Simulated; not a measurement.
# Grüneisen parameters and expansion of BiB (hypothetical, F-43m), part 2 of 4

Wanted: mode Grüneisen parameters of BiB (hypothetical) and a free-energy fit over volumes. The crystal structure is hypothetical: it was made by swapping elements on a known structure type.

DFT PBE, scalar-relativistic, plane waves, PAW.

So far. Step 2 (A first coarse run): The start is under -6.9 GPa at this level and looks like a metal on this mesh. Step 5 (Relaxing to small residual forces and stress): The residual pressure is -3.4e-4 GPa, small enough for phonons.

### Step 6. Lattice dynamics at this volume, occupations Gaussian, smearing width 0.01 eV

Phonons at this volume give one point of F(V, T); meshes stay fixed along the series.

The input, input.yaml:

```yaml
crystal:
  lattice:
    - [0.0, 2.7613592034, 2.7613592034]
    - [2.7613592034, 0.0, 2.7613592034]
    - [2.7613592034, 2.7613592034, 0.0]
  atoms:
    - { symbol: B, position: [0.0, 0.0, 0.0] }
    - { symbol: Bi, position: [0.25, 0.25, 0.25] }
kpoints:
  mp_grid: { grid: [12, 12, 12] }
hamiltonian:
  xc: pbe
scf:
  occupations: { method: gaussian, width: 0.01 }
output:
  eigenvalues: true
phonons:
  method: dfpt
  qmesh: [4, 4, 4]
  temperatures: { t_max: 1000, t_step: 50 }
  qpath:
    path:
      - [[0.0, 0.0, 0.0], [-0.5, -0.5, 0.0], [-0.375, -0.375, 0.25]]
      - [[-0.375, 0.0, 0.375], [0.0, 0.0, 0.0], [0.0, 0.0, 0.5], [-0.5, -0.25, 0.25], [-0.5, -0.5, 0.0]]
    npoints: 10
```

The run is started by

```
> dft run input.yaml --threads 4 --pin off --max-ram 8192MiB --backend cpu --events-out ev --progress --plain --runs-dir out
```

Numbers of over 12 decimals in the logs are rounded to 6 here.

Output:

```text
Warning: phonons: the dynamical matrix that this run interpolates holds no multipole term above the dipole-dipole one, and a site of this crystal is no centre of inversion, so its interpolated transverse optical and acoustic branches and sound speeds can stay off near Gamma, and the density of states and the thermodynamics with them. What a run solves at a wave vector of phonons.qpoints, Gamma apart, where the deck admits one, is free of this, and under fd what a larger phonons.supercell samples
[...]
Crystal: 2 atoms, lattice volume = 42.111 Å³
Basis set: ecut = 420 eV, 869 PW (Γ), exchange–correlation on 54×54×54 points (8 copies of the dense FFT grid, shifted against one another)
Bands: 13, of which v1, the nominal top of the filled ones, is band 9 counted from 1 (8 counted from 0)
Symmetry: 24 space group operations
k-points: 72 of 1728 (time reversal used)
[...]
SCF iter   1: F=—  HF=-12550.879337 eV  |F-HF|=—  |Δ(HF+E_count)|=         —  Δρ=2.09e-3  dr2=3.04e-3  ethr=1.77e-3  ⟨swp⟩=6.0  Hψ=5079  notcnv=0
[...]
SCF iter   8: F=-12550.878485 eV  HF=-12550.878485 eV  |F-HF|=1.82e-12  |Δ(HF+E_count)|=  1.86e-10  Δρ=5.37e-8  dr2=1.43e-12  ethr=1.00e-12  ⟨swp⟩=6.9  Hψ=4345  notcnv=0
SCF 1 converged in 8 iterations: F = -12550.878485 eV  dr2 = 1.43e-12
[...]
SCF iter   9: F=-12550.878485 eV  HF=-12550.878485 eV  |F-HF|=5.46e-12  |Δ(HF+E_count)|=    0.00e0  Δρ=1.02e-7  dr2=2.26e-12  ethr=1.00e-12  ⟨swp⟩=3.0  Hψ=1941  notcnv=0
SCF 2 converged in 9 iterations: F = -12550.878485 eV  dr2 = 2.26e-12
k-points: 280 of 1728 (irreducible under 4 space group operations, time reversal used)
[...]
SCF iter   6: F=-12550.878485 eV  HF=-12550.878485 eV  |F-HF|=6.73e-11  |Δ(HF+E_count)|=  2.18e-11  Δρ=6.21e-7  dr2=7.87e-11  ethr=1.00e-12  ⟨swp⟩=5.7  Hψ=12059  notcnv=0
SCF 3 converged in 6 iterations: F = -12550.878485 eV  dr2 = 7.87e-11
NSCF: frozen V_eff on 26 k-points
DFPT response loops at Γ: preconditioner auto → none (the input reference at scf.mixing.eps_inf says where Resta's filter doesn't serve); β = 0.50; Broyden in place of MSR1
── the response to a field inside a basis, on 14×14×14 k-points: an SCF that follows is theirs, and a resumed run solves both again ──
Bands: 10, of which v1, the nominal top of the filled ones, is band 9 counted from 1 (8 counted from 0)
k-points: 280
[...]
Eigensolver: Dense (280 Hₖ)
SCF iter   1: F=—  HF=-12550.878281 eV  |F-HF|=—  |Δ(HF+E_count)|=         —  Δρ=8.05e-5  dr2=8.56e-7  ethr=1.00e-1
[...]
SCF iter   3: F=-12550.878282 eV  HF=-12550.878282 eV  |F-HF|=2.74e-8  |Δ(HF+E_count)|=   2.33e-7  Δρ=8.80e-6  dr2=4.43e-8  ethr=1.03e-9
SCF 1 converged in 3 iterations: F = -12550.878282 eV  dr2 = 4.43e-8
[...]
DFPT response loops at q = (0, 0, 0.25) (fractional): preconditioner auto → Resta (q_TF=auto, 2.368 Å⁻¹)  ε∞=19.8 (no band partly filled); β = 1.00, the filter's whole step (`scf.mixing.beta` (0.50) is not read by the response loops at its default; to damp them type it under 1.00, their step now; it binds the ground state too); Broyden in place of MSR1
[...]
SCF converged after 8 iterations
Free energy (F): -12550.878485 eV
[...]
Internal energy: -12550.878485 eV  (E = F + TS)
E sigma→0 (E₀):  -12550.878485 eV
Fermi energy:    10.358686 eV
[...]
--- Band table (eV; the first three rows and the last of 72) ---
  k-point 0: bands = [... 5 lower, -3.6976, 10.2815, 10.2815, 10.2815, 10.4352, 13.0686, 13.0686, 13.0686]
  k-point 1: bands = [... 5 lower, -3.6102, 8.9171, 10.1060, 10.1060, 11.1511, 13.2812, 13.2812, 13.3068]
  k-point 2: bands = [... 5 lower, -3.3526, 7.2587, 9.7221, 9.7221, 11.1887, 13.7370, 13.7370, 14.0532]
  k-point 71: bands = [... 5 lower, -0.7454, 2.8497, 5.8405, 6.2296, 13.5491, 14.1690, 15.2589, 16.3568]
--- Phonons (Γ-DFPT): 2 representative perturbations + reference (Σ response iterations 6) ---
  ASR residual: 5.924e-5 → 0.000e0 eV/Å²; symmetrization residual: 6.640e-7 eV/Å²
  ASR residual per site (eV/Å²): 3.74e-5 5.92e-5
  Γ frequencies (cm⁻¹): 0.00 0.00 0.00 514.92 514.92 514.92
  Unit cell's response to a homogeneous field: 3 representative field directions (Σ response iterations 15)
  ε∞ (high-frequency dielectric tensor):
       20.098721     0.000000     0.000000
        0.000000    20.098721     0.000000
        0.000000     0.000000    20.098721
  ε⁰ (static dielectric tensor): not given — the deck does not say what the cell's rigid motions are, and on a molecule in a box or a wire the rigid rotations would enter the sum over the modes at Γ. For a crystal or a slab, whose only rigid motions are the translations, set phonons.rigid_motions: translations.
  Born effective charges Z* (e; rows j = field, columns β = displacement):
    site 0:
        -1.09097    0.00000   -0.00000
         0.00000   -1.09097   -0.00000
        -0.00000   -0.00000   -1.09097
    site 1:
         1.09097   -0.00000    0.00000
        -0.00000    1.09097    0.00000
         0.00000    0.00000    1.09097
  Z* charge neutrality: 2.471e-3 e pre-enforcement
  solved inside a basis spanned on the 12×12×12 k-mesh, on 14×14×14 k-points transformed towards the longest dipole: ε∞ is read to err by 6.5e-2, Z* by 1.8e-2 e; Z* is corrected for what the basis lacks
  optical modes at Γ without the LO–TO term, one row a degenerate level:
      ω (cm⁻¹)  modes    IR ((D/Å)²/amu)
        514.92      3             8.0147
  optical modes at Γ + LO–TO along q̂ = [1.0000, 0.0000, 0.0000]:
      ω (cm⁻¹)  modes    IR ((D/Å)²/amu)
        514.92      2             5.3431
        521.42      1             2.6716
  optical modes at Γ + LO–TO along q̂ = [0.0000, 1.0000, 0.0000]:
      ω (cm⁻¹)  modes    IR ((D/Å)²/amu)
        514.92      2             5.3431
        521.42      1             2.6716
  optical modes at Γ + LO–TO along q̂ = [0.0000, 0.0000, 1.0000]:
      ω (cm⁻¹)  modes    IR ((D/Å)²/amu)
        514.92      2             5.3431
        521.42      1             2.6716
--- Phonons (arbitrary-q DFPT): 8 irreducible q on the 4×4×4 mesh ---
  q = [0.0000, 0.0000, 0.0000] (star 1, of the zone-centre solve; hermiticity 1.33e-7, symmetrization 7.71e-13): -0.00 -0.00 0.00 514.92 514.92 514.92
  q = [0.0000, 0.0000, 0.2500] (star 8, 2 solved perturbations on 936 of 1728 k-point pairs; hermiticity 9.50e-8, symmetrization 1.73e-13): 49.37 49.37 106.34 504.05 504.05 524.78
[...]
q = [0.0000, 0.2500, 0.2500] (star 6, 4 solved perturbations in 1608 linear systems a pass and spin channel, the states on 510 of 1728 k-point pairs; hermiticity 2.22e-7, symmetrization 7.67e-14): 67.26 67.26 108.05 488.21 488.21 534.47
[...]
sum rule: each row above includes the acoustic sum rule's correction from the zone centre's row sums; it moved no ω² by more than (0.97 cm⁻¹)²
  mesh force constants: q→R imaginary residual 1.50e-18; ASR residual 5.924e-5 → 0.000e0 eV/Å²; symmetrization residual 7.105e-15 eV/Å²
  interpolated dispersion: 63 rows × 6 modes
  density of states and harmonic sums: on the 20×20×20 q-mesh, interpolated from the force constants of a 4×4×4 supercell (with the dipole–dipole term)
  largest difference from the sums on the solved wave vectors: F 1.22e-2 eV, S 1.62e-5 and C_V 4.01e-6 eV/K
  zero-point energy: 0.110568 eV/cell   skipped modes (ω ≤ 0): 3   left out of the sums: 6.25e-5 of the cell's modes: C_V's classical limit lies that fraction below 3 k_B per atom; for a crystal, a wire or a layer, F and S can be off by more, and a phonons.interpolated_qmesh denser along its periods is the remedy for the sampling
```

Elapsed: 3.6 min, on 4 threads of Arm Neoverse V2, shared host; peak memory 2.4 GiB; 14 min of CPU time.

Numbers from this step:

```yaml
gamma_frequencies: 0, 0, 0, 514.9, 514.9, 514.9 cm⁻¹ (negative: imaginary)
lowest_frequency_on_the_path: 0 cm⁻¹
zero_point_energy: 0.1106 eV/cell
point_group: -43m
highest_frequency: 546.1 cm⁻¹
debye_temperature_from_the_second_moment: 669 K
```

LO-TO term included. Phonon branches along the path, in cm⁻¹:

```csv
point,branch 1,branch 2,branch 3,branch 4,branch 5,branch 6
Γ,0,0,0,515,515,521
X,84,84,153,473,473,546
U,85,108,136,468,478,530
jump to K,85,108,136,468,478,530
Γ,0,0,0,515,515,521
L,62,62,149,498,498,528
W,98,114,126,472,475,521
X,84,84,153,473,473,546
```

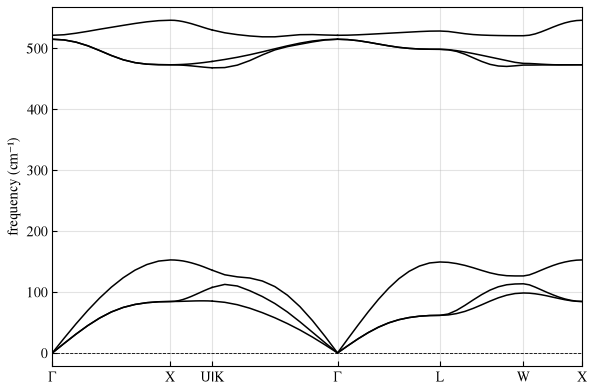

Phonon branches along the path.

The phonon density of states has structure finer than the step of the table below, so its rows give means over 50 cm⁻¹, whole bins alone (the curve runs from 2.5 to 548 cm⁻¹). Peaks (cm⁻¹: height): 82.5: 0.0524, 132.5: 0.0474, 472.5: 0.0661, 522.5: 0.112.

Tetrahedra on 20 20 20, mean over bins of 5 cm⁻¹. Table of phonon density of states by wavenumber; means over each step:

```csv
wavenumber (cm⁻¹),phonon density of states (1/cm⁻¹/cell)
50,0.0152
100,0.0309
150,0.0137
200,0
250,0
300,0
350,0
400,0
450,0.00737
500,0.0426
```

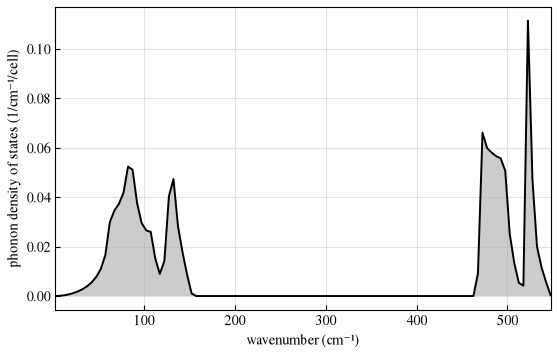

Phonon density of states against wavenumber.

Harmonic. Thermo, by row:

```csv
T (K),F_vib (meV/atom),S (J/mol-atom/K),C_V (J/mol-atom/K)
0,55.28,0,0
50,54.66,3.918,7.013
100,50.91,10.26,11.11
150,44.25,15.31,14.01
200,35.16,19.71,16.65
250,23.9,23.66,18.68
300,10.7,27.2,20.13
350,-4.23,30.39,21.18
400,-20.74,33.27,21.93
450,-38.67,35.88,22.49
500,-57.89,38.28,22.91
550,-78.3,40.48,23.24
600,-99.81,42.51,23.49
650,-122.3,44.4,23.69
700,-145.8,46.16,23.86
750,-170.2,47.81,23.99
800,-195.3,49.36,24.1
850,-221.3,50.83,24.19
900,-248,52.21,24.27
950,-275.4,53.53,24.34
1000,-303.5,54.78,24.4
```

The modes has structure finer than the step of the table below, so its rows give means over 25 cm⁻¹, whole bins alone (the curve runs from -10 to 572 cm⁻¹). Peaks (cm⁻¹: height): B 477.1: 0.0575, 524.7: 0.0663; Bi 85.2: 0.0483, 132.8: 0.0388.

Phonopy on the run's constants, 17x17x17 mesh, Gaussian sigma 4.2 cm⁻¹. Modes against wavenumber; means over each step; values in 1/cm⁻¹/cell:

```csv
wavenumber (cm⁻¹),B,Bi
25,8.6e-5,0.00175
50,5.0e-4,0.0116
75,0.00137,0.0388
100,7.8e-4,0.0297
125,2.3e-4,0.0258
150,3.1e-5,0.00933
175,0,2.0e-6
200,0,0
225,0,0
250,0,0
275,0,0
300,0,0
325,0,0
350,0,0
375,0,0
400,0,0
425,0,0
450,3.7e-4,5.7e-6
475,0.0428,0.00100
500,0.0340,0.00123
525,0.0368,7.4e-4
550,0.00294,2.3e-5
```

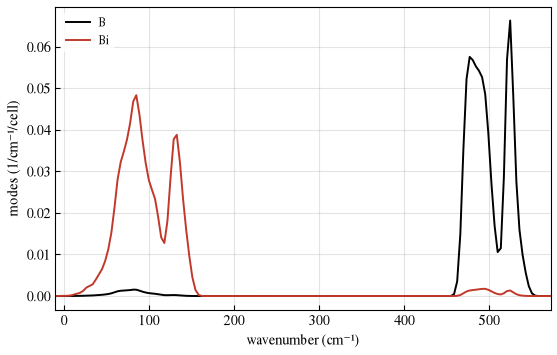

Modes, plotted against wavenumber.

Born charge (rows field, columns displacement) (e), principal values of the symmetric part by kind of site:

```csv
atom,atoms with these values,low,middle,high,mean
B1,1,-1.09,-1.09,-1.09,-1.09
Bi2,1,1.09,1.09,1.09,1.09
```

In full for B1:

```
-1.09  0.00  0.00
 0.00 -1.09  0.00
 0.00  0.00 -1.09
```

ε∞:

```
20.10  0.00  0.00
 0.00 20.10  0.00
 0.00  0.00 20.10
```

No LO-TO term. Modes at Γ, with each element's share of the kinetic energy:

```csv
mode,frequency (cm⁻¹),symmetry,B %,Bi %
1,0.0,T2,5,95
2,0.0,T2,5,95
3,0.0,T2,5,95
4,514.9,T2,95,5
5,514.9,T2,95,5
6,514.9,T2,95,5
```

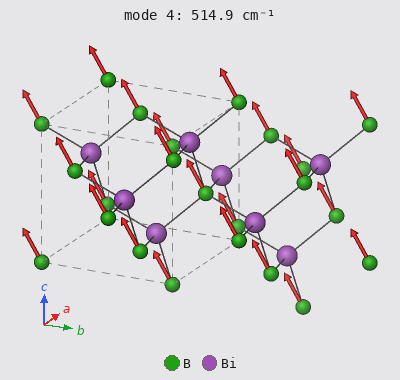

Displacement patterns of mode 4 at Γ; arrows are exaggerated. Bonds to atoms that aren't drawn are left out. 1×2×1 conventional cells are drawn. Some periodic images of atoms are drawn too.

No mode is imaginary beyond numerical noise at the solved wavevectors.

### Step 7. Single point at a scaled cell, V/V0 1.015

Symmetry fixes every atom, so a single point at the scaled cell gives the energy and pressure of this member.

The cell differs from the one that the last finished run ended in (a 3.905 → 3.925 Å, b 3.905 → 3.925 Å, c 3.905 → 3.925 Å).

input.yaml, the sections that differ from step 6:

```yaml
crystal:
  lattice:
    - [0.0, 2.775097535, 2.775097535]
    - [2.775097535, 0.0, 2.775097535]
    - [2.775097535, 2.775097535, 0.0]
  atoms:
    - { symbol: B, position: [0.0, 0.0, 0.0] }
    - { symbol: Bi, position: [0.25, 0.25, 0.25] }
output:
  forces: true
  stress: true
  eigenvalues: true
# kpoints, hamiltonian, scf: as in step 6
# phonons: removed
```

Output:

```text
[...]
Crystal: 2 atoms, lattice volume = 42.743 Å³
Basis set: ecut = 420 eV, 869 PW (Γ), exchange–correlation on 54×54×54 points (8 copies of the dense FFT grid, shifted against one another)
Bands: 13, of which v1, the nominal top of the filled ones, is band 9 counted from 1 (8 counted from 0)
Symmetry: 24 space group operations
[...]
k-points: 72 of 1728 (time reversal used)
[...]
SCF iter   1: F=—  HF=-12550.877156 eV  |F-HF|=—  |Δ(HF+E_count)|=         —  Δρ=2.03e-3  dr2=2.91e-3  ethr=1.77e-3  ⟨swp⟩=6.1  Hψ=5079  notcnv=0
[...]
SCF iter   6: F=-12550.876367 eV  HF=-12550.876367 eV  |F-HF|=2.56e-8  |Δ(HF+E_count)|=   6.04e-8  Δρ=7.75e-6  dr2=3.72e-8  ethr=5.56e-10  ⟨swp⟩=5.9  Hψ=4471  notcnv=0
SCF 1 converged in 6 iterations: F = -12550.876367 eV  dr2 = 3.72e-8
[...]
SCF converged after 6 iterations
Free energy (F): -12550.876367 eV
[...]
Internal energy: -12550.876367 eV  (E = F + TS)
E sigma→0 (E₀):  -12550.876367 eV
Entropy (-TS):   -0.000000 eV (-0.000 meV/atom)
Fermi energy:    10.080523 eV
[...]
--- Stress (GPa, compression-positive) ---
       -1.052141      -0.000000       0.000000
        0.000000      -1.052141       0.000000
       -0.000000       0.000000      -1.052141
  P = ⅓ Tr σ = -1.0521 GPa (-10.521 kbar)
--- Band table (eV; the first three rows and the last of 72) ---
  k-point 0: bands = [... 5 lower, -3.8067, 10.0582, 10.0582, 10.0582, 10.1005, 12.8239, 12.8239, 12.8239]
  k-point 1: bands = [... 5 lower, -3.7208, 8.6646, 9.8859, 9.8859, 10.8627, 13.0332, 13.0332, 13.0573]
  k-point 2: bands = [... 5 lower, -3.4679, 7.0339, 9.5085, 9.5085, 10.9088, 13.4830, 13.4830, 13.7933]
  k-point 71: bands = [... 5 lower, -0.9266, 2.6853, 5.6957, 6.0765, 13.2795, 13.9429, 14.9642, 16.1075]
```

Run time: 1 s. Hardware: 4 threads; peak memory 0.35 GiB; 3.4 s of CPU time.

This step gave:

```
pressure          : -1.052 GPa
volume per atom   : 21.37 Å³
gap on the k-mesh : 0.04233 eV
```

The run ends at a pressure of -1.05 GPa.

### Step 8. Other settings for the ground state

One run with other settings shows how much the ground state depends on them.

This step: DFT PBE, scalar-relativistic, plane waves, PAW; settings changed.

input.yaml: that of step 7 with these lines changed.

```diff
@@ -5,3 +5,3 @@
     - [2.775097535, 2.775097535, 0.0]
-  atoms:
+  ATOMS:
     - { symbol: B, position: [0.0, 0.0, 0.0] }
@@ -14,5 +14,6 @@
   occupations: { method: gaussian, width: 0.01 }
+  max_iter: 80
 output:
   forces: true
+  eigenvalues: true
   stress: true
-  eigenvalues: true
```

Output:

```text
Error: YAML parse error: error: line 6 column 3: unknown field `ATOMS`, expected one of checkpoint, saddle_side, structure_sha256, lattice, periodic, space_group, setting, atoms, reduce_to_primitive, conventional_axes, supercell, defects, symmetry, host
 --> <input>:6:3
  |
4 |     - [2.775097535, 0.0, 2.775097535]
5 |     - [2.775097535, 2.775097535, 0.0]
6 |   ATOMS:
  |   ^ unknown field `ATOMS`, expected one of checkpoint, saddle_side, structure_sha256, lattice, periodic, space_group, setting, atoms, reduce_to_primitive, conventional_axes, supercell, defects, symmetry, host
7 |     - { symbol: B, position: [0.0, 0.0, 0.0] }
8 |     - { symbol: Bi, position: [0.25, 0.25, 0.25] }
  |
```

Elapsed: 0.02 s, on 4 threads; peak memory 0.019 GiB.

The program refused the input before any cycle.

The program's message: “Error: YAML parse error: error: line 6 column 3: unknown field `ATOMS`, expected one of checkpoint, saddle_side, structure_sha256, lattice, periodic, space_group, setting, atoms, reduce_to_primitive, …”

A key was misspelt on purpose.

### Step 9. Lattice dynamics at this volume, occupations Gaussian, smearing width 0.01 eV (run 2)

Phonons at this volume give one point of F(V, T); meshes stay fixed along the series.

This step: DFT PBE, scalar-relativistic, plane waves, PAW.

The input, input.yaml:

```yaml
crystal:
  lattice:
    - [0.0, 2.775097535, 2.775097535]
    - [2.775097535, 0.0, 2.775097535]
    - [2.775097535, 2.775097535, 0.0]
  atoms:
    - { symbol: B, position: [0.0, 0.0, 0.0] }
    - { symbol: Bi, position: [0.25, 0.25, 0.25] }
kpoints:
  mp_grid: { grid: [12, 12, 12] }
hamiltonian:
  xc: pbe
scf:
  occupations: { method: gaussian, width: 0.01 }
output:
  eigenvalues: true
phonons:
  method: dfpt
  qmesh: [4, 4, 4]
  temperatures: { t_max: 1000, t_step: 50 }
  qpath:
    path:
      - [[0.0, 0.0, 0.0], [-0.5, -0.5, 0.0], [-0.375, -0.375, 0.25]]
      - [[-0.375, 0.0, 0.375], [0.0, 0.0, 0.0], [0.0, 0.0, 0.5], [-0.5, -0.25, 0.25], [-0.5, -0.5, 0.0]]
    npoints: 10
```

Output:

```text
[...]
Crystal: 2 atoms, lattice volume = 42.743 Å³
Basis set: ecut = 420 eV, 869 PW (Γ), exchange–correlation on 54×54×54 points (8 copies of the dense FFT grid, shifted against one another)
Bands: 13, of which v1, the nominal top of the filled ones, is band 9 counted from 1 (8 counted from 0)
Symmetry: 24 space group operations
k-points: 72 of 1728 (time reversal used)
[...]
optical modes at Γ + LO–TO along q̂ = [0.0000, 1.0000, 0.0000]:
      ω (cm⁻¹)  modes    IR ((D/Å)²/amu)
        506.61      2             4.7312
        511.71      1             2.3656
  optical modes at Γ + LO–TO along q̂ = [0.0000, 0.0000, 1.0000]:
      ω (cm⁻¹)  modes    IR ((D/Å)²/amu)
        506.61      2             4.7312
        511.71      1             2.3656
--- Phonons (arbitrary-q DFPT): 8 irreducible q on the 4×4×4 mesh ---
[...]
interpolated dispersion: 63 rows × 6 modes
[...]
[key lines of the parts left out:]
SCF converged after 8 iterations
Free energy (F): -12550.876367 eV
Fermi energy:    10.080475 eV
```

Elapsed: 3.6 min, on 4 threads; peak memory 2.5 GiB; 14 min of CPU time.

LO-TO term included. Phonon branches along the path, in cm⁻¹:

```csv
point,branch 1,branch 2,branch 3,branch 4,branch 5,branch 6
Γ,0,0,0,507,507,512
X,84,84,150,462,462,537
U,85,106,133,458,468,520
jump to K,85,106,133,458,468,520
Γ,0,0,0,507,507,512
L,62,62,147,489,489,519
W,98,112,124,462,466,509
X,84,84,150,462,462,537
```

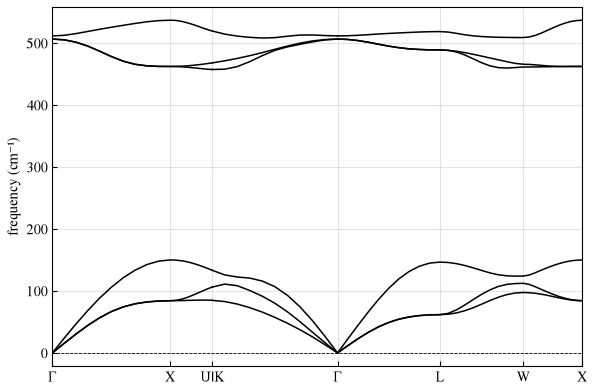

Phonon branches along the path.

No mode is imaginary beyond numerical noise at the solved wavevectors. The highest zone-centre mode (no LO–TO term) moved by -1.6 % for a volume change of +1.5 %.

### Step 10. A cell at another volume, V/V0 0.985

Symmetry fixes every atom, so a single point at the scaled cell gives the energy and pressure of this member.

The cell differs from the one that the last finished run ended in (a 3.925 → 3.886 Å, b 3.925 → 3.886 Å, c 3.925 → 3.886 Å).

input.yaml, the sections that differ from step 9:

```yaml
crystal:
  lattice:
    - [0.0, 2.7474827923, 2.7474827923]
    - [2.7474827923, 0.0, 2.7474827923]
    - [2.7474827923, 2.7474827923, 0.0]
  atoms:
    - { symbol: B, position: [0.0, 0.0, 0.0] }
    - { symbol: Bi, position: [0.25, 0.25, 0.25] }
output:
  forces: true
  stress: true
  eigenvalues: true
  write_density: true
  write_potential: true
  elf: true
  volumetric_format: npy
# kpoints, hamiltonian, scf: as in step 9
# phonons: removed
```

Output:

```text
[...]
Crystal: 2 atoms, lattice volume = 41.480 Å³
Basis set: ecut = 420 eV, 869 PW (Γ), exchange–correlation on 54×54×54 points (8 copies of the dense FFT grid, shifted against one another)
Bands: 13, of which v1, the nominal top of the filled ones, is band 9 counted from 1 (8 counted from 0)
Symmetry: 24 space group operations
[...]
k-points: 72 of 1728 (time reversal used)
[...]
--- Band table (eV; the first three rows and the last of 72) ---
  k-point 0: bands = [... 5 lower, -3.5856, 10.5117, 10.5117, 10.5117, 10.7788, 13.3204, 13.3204, 13.3204]
  k-point 1: bands = [... 5 lower, -3.4967, 9.1744, 10.3332, 10.3332, 11.4498, 13.5366, 13.5366, 13.5636]
  k-point 2: bands = [... 5 lower, -3.2343, 7.4890, 9.9424, 9.9424, 11.4776, 13.9984, 13.9984, 14.3202]
  k-point 71: bands = [... 5 lower, -0.5594, 3.0195, 5.9896, 6.3874, 13.8263, 14.4014, 15.5612, 16.6127]
[key lines of the parts left out:]
SCF converged after 6 iterations
Free energy (F): -12550.876259 eV
Fermi energy:    10.645488 eV
P = ⅓ Tr σ = 1.1443 GPa (11.443 kbar)
```

Elapsed: 1.4 s, on 4 threads; peak memory 0.36 GiB.

The run ends at a pressure of 1.14 GPa.

(Part 2 of 4 ends here.)

[Logs are printed without paths, hosts, clocks, repeated set-up lines and the standing remarks that a program may print on its own settings, such as how far it seeks lower states.]

[Hosts, paths, dates, database ids (printed as entryN), source tags and the programs' standing remarks are cut or masked in the printed files.]

[A step with changed settings may run another functional than the one named; its input shows which.]

[Pressures of single members of a volume series are the stress at the run's cutoff; with an incomplete basis they can lie off −dE/dV of the same runs, and they are not shown converged.]
